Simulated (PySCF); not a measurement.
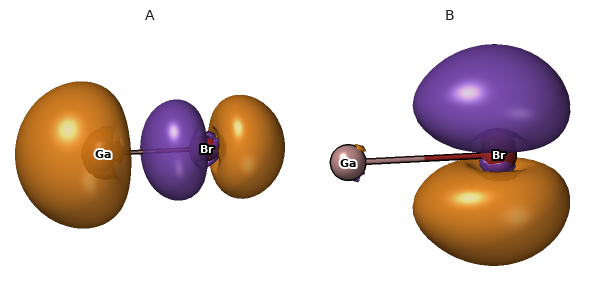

Figure 1: GaBr. Two frontier orbitals, each drawn at the value that holds 80 % of its norm (orange and purple are the two phases), in no order; of a degenerate pair one member is drawn.

Computed with PBE0/def2-TZVPP, non-relativistic Hamiltonian with scalar-relativistic core potentials where named, at a bond length of 2.380 Å (PySCF 2.14.0).

**Label each orbital by symmetry, say whether it is occupied, and order them by energy.**

Orbital B: π, occupied, −8.22 eV; mainly on Br (95 %).
Orbital A: σ, occupied, −7.32 eV; shared between the atoms (Ga 60 %, Br 40 %).
